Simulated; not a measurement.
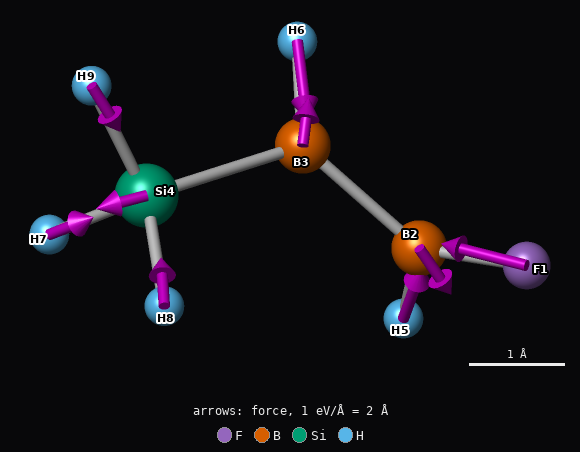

Starting geometry of B2SiH5F with the computed forces as purple arrows. The picture is a ball-and-stick view, seen at a tilt.

The start comes from PBE-D4/def2-SVP.

Level of theory: RKS PBE0-D4/def2-TZVP.

Input file:
```yaml
crystal:
  periodic: [false, false, false]
  atoms:
    - {symbol: F, position_ang: [1.545647, 1.123357, -2.066545]}
    - {symbol: B, position_ang: [0.518732, 0.353299, -1.693420]}
    - {symbol: B, position_ang: [-0.452586, 0.549510, -0.349988]}
    - {symbol: Si, position_ang: [-0.104612, -0.420686, 1.390659]}
    - {symbol: H, position_ang: [0.290959, -0.629455, -2.404834]}
    - {symbol: H, position_ang: [-1.524038, 1.129358, -0.412328]}
    - {symbol: H, position_ang: [-0.934643, -1.684303, 1.314346]}
    - {symbol: H, position_ang: [1.326946, -0.830292, 1.617044]}
    - {symbol: H, position_ang: [-0.577805, 0.362912, 2.587966]}
basis:
  gaussian: {orbitals: def2-TZVP}
hamiltonian: {xc: pbe0, dispersion: d4}
relax: {f_tol: 0.005, max_steps: 150}
```

Launched with:
```bash
dft run in.yaml --threads 2 --pin off --events-out ev --progress --plain --max-ram 4352MiB
```

**What follows when this structure is relaxed?**

It isn't relaxed: the largest force vector, on F1, is 0.52 eV/Å. The final displacements have little in common with the starting forces (cosine between the two patterns 0.17). The largest moves after the best rigid fit, 0.66 Å, are those of H7 and H9. By element the largest moves are H 0.66 Å, F 0.42 Å, B 0.25 Å, Si 0.10 Å. Among the contacts that change: Si4–H7 1.514 → 1.489 Å, B2–H5 1.234 → 1.210 Å, B3–H6 1.220 → 1.199 Å, B3–Si4 2.023 → 2.013 Å. Among the angles between lasting bonds that change: B3–Si4–H9 112.3° → 104.9°, B3–Si4–H7 105.2° → 112.1°, F1–B2–B3 127.2° → 124.3°. Among other motions, groups turn about B3–Si4 by about 35°. Over 29 accepted moves (34 points after the start) the energy falls by 0.75 kcal/mol. Largest force component: 0.42 eV/Å at the start, 0.0032 eV/Å at the end. The line search rejected the trial steps at points 2, 6, 16, 22, 28 of the run, counted from 0.

The PBE0-D4/def2-TZVP relaxation behind this (9 atoms in its input) took 1.8 min on 2 threads of Arm Neoverse V1. The host was shared with other jobs. The program was a development build.
